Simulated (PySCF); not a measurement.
**C2H6AlN: excited-state calculation**

The run: excited-state calculation of C2H6AlN. Method and program: TDDFT PBE0/def2-SVPD, vertical, gas phase, core orbitals frozen in the response (PySCF 2.14.0).

The geometry comes from this level: GFN2-xTB.

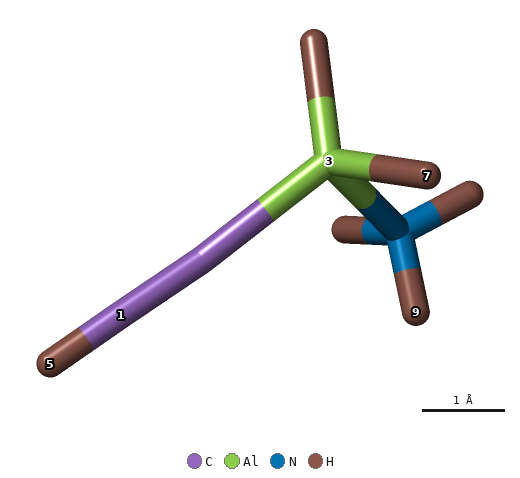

Figure 1. The structure as given in the input (stick view, seen at a tilt; atoms are numbered from 1 in the order of the input). Sticks mark near contacts. Bond lengths as drawn: Al–C 1.97 Å, Al–H 1.57 Å, Al–N 2.06 Å, C–C 1.21 Å, C–H 1.06 Å and H–N 1.02 Å.

## Summary

| quantity | value |
| --- | --- |
| outcome | converged |
| total energy | −376.518224 hartree |
| HOMO | −7.25 eV |
| LUMO | −0.51 eV |
| dipole moment | 4.90 D |
| mean polarisability | 62.51 a.u. |
| lowest singlet excitation | 5.54 eV |
| hardware | 1 CPU thread, shared host |
| wall time | 10 s |
| peak memory | 0.57 GiB |

## Input
```
{"job": {"kind": "uv", "xc": "PBE0", "basis": "def2-SVPD", "nstates": 6, "ntriplets": 2}, "charge": 0, "multiplicity": 1}
C      2.625651    -0.490210     0.150111
C      1.523256     0.014212     0.160341
Al    -0.159583     1.027194     0.231437
N     -1.404669    -0.531865    -0.276796
H      3.577503    -0.948565     0.135307
H     -0.800538     1.372004     1.618124
H     -0.532544     1.998655    -0.939282
H     -2.384221    -0.262709    -0.313540
H     -1.133777    -0.890589    -1.189422
H     -1.302196    -1.283472     0.401192
```

The first line tells a small driver script what to run in PySCF; the rest is the geometry in Å.

Launch command:
```bash
OMP_NUM_THREADS=1 python <driver script> task.json out
```

## Log
```
coarse grid: 8584 points
cycle   1  E = -376.4186667635  dE =  6.707e-02  |g| = 4.132e-01  |ddm| = 5.917e+00
cycle   2  E = -376.4082992710  dE =  1.037e-02  |g| = 4.661e-01  |ddm| = 1.803e+00
cycle   3  E = -376.4619649363  dE = -5.367e-02  |g| = 1.691e-01  |ddm| = 7.795e-01
cycle   4  E = -376.4692518285  dE = -7.287e-03  |g| = 3.561e-02  |ddm| = 2.580e-01
cycle   5  E = -376.4695909550  dE = -3.391e-04  |g| = 7.321e-03  |ddm| = 6.595e-02
cycle   6  E = -376.4696025390  dE = -1.158e-05  |g| = 2.694e-03  |ddm| = 1.493e-02
cycle   7  E = -376.4696042747  dE = -1.736e-06  |g| = 4.363e-04  |ddm| = 4.176e-03
final grid: 77536 points
cycle   8  E = -376.5182165803  dE = -1.715e-05  |g| = 5.449e-03  |ddm| = 8.030e-02
cycle   9  E = -376.5182139653  dE =  2.615e-06  |g| = 6.586e-03  |ddm| = 1.475e-02
cycle  10  E = -376.5182237346  dE = -9.769e-06  |g| = 4.063e-04  |ddm| = 6.767e-03
cycle  11  E = -376.5182237776  dE = -4.304e-08  |g| = 1.411e-04  |ddm| = 8.991e-04
cycle  12  E = -376.5182237810  dE = -3.441e-09  |g| = 8.456e-05  |ddm| = 2.855e-04
cycle  13  E = -376.5182237828  dE = -1.740e-09  |g| = 2.023e-05  |ddm| = 1.228e-04
cycle  14  E = -376.5182237829  dE = -1.164e-10  |g| = 1.789e-06  |ddm| = 4.008e-05
```

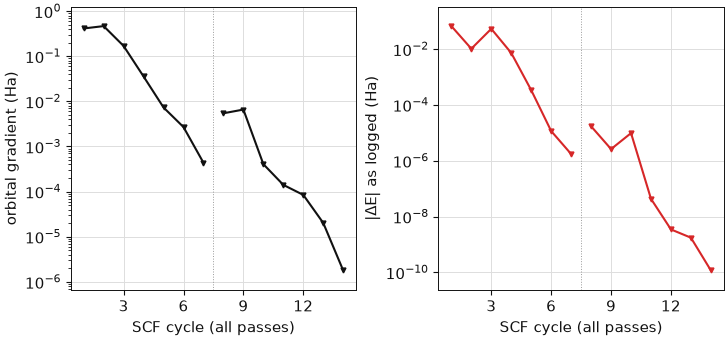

Figure 2. Convergence of the self-consistent field: orbital gradient and size of the energy change against the SCF cycle. The dotted line marks the change from a coarse to the final integration grid. The first 7 cycles use a coarse grid, the final grid takes over at cycle 8, and the field converges after 14 cycles in all.

```
converged SCF energy = -376.5182237829

Static polarisability (au): isotropic 62.515, principal 53.151 55.486 78.908

Singlet excitations
state   eV       nm        f      main configurations
  1   5.5359    224.0   0.00263   H->L 0.87
  2   6.0575    204.7   0.02195   H-1->L 0.69, H->L+2 0.17
  3   6.1666    201.1   0.00686   H-2->L 0.59, H-1->L+2 0.10, H->L+1 0.10
  4   6.4306    192.8   0.00204   H-1->L+2 0.82, H-2->L 0.14
  5   6.6576    186.2   0.00756   H->L+1 0.72, H-2->L 0.16
  6   6.7579    183.5   0.07439   H-1->L+1 0.40, H-1->L 0.26, H->L+2 0.25

Triplet excitations (Tamm-Dancoff, eV): 4.8799 5.1866
```

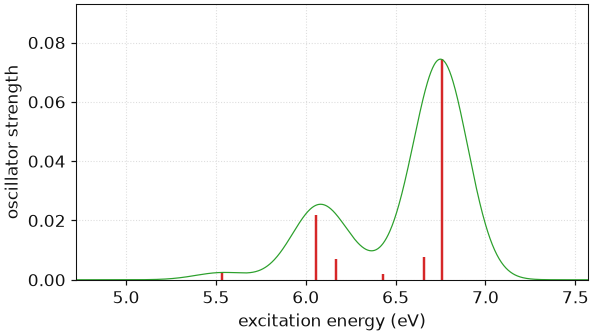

Figure 3. Computed excitations as sticks (degenerate states added up, dark ones marked on the axis), with a Gaussian envelope of 0.35 eV full width at half maximum, scaled to the tallest. Of the 6 states the lowest lies at 5.54 eV (f = 0.003); the strongest line is at 6.76 eV, or 183 nm (f = 0.074).

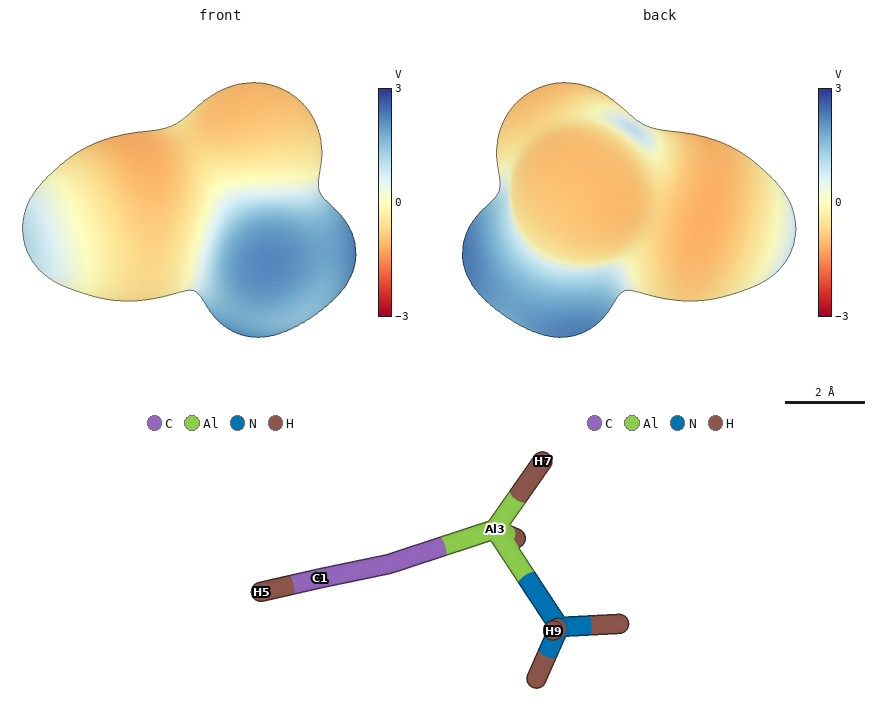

Figure 4. The electrostatic potential painted on the density surface at 0.001 e/bohr³, seen at a tilt and from behind; the colour scale runs from red (negative) to blue (positive). The bare structure is drawn below in the same view. Its dipole moment is 4.90 D.

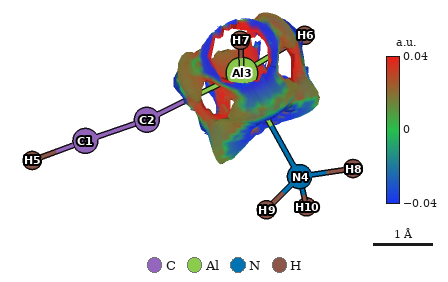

Figure 5. Non-covalent interaction (NCI) plot: the surface where the reduced density gradient is 0.6, for densities under 0.05 a.u., coloured by sign(λ₂)ρ; seen at a tilt.

Hardware: one thread of Arm Neoverse V1. The machine was shared with other jobs.
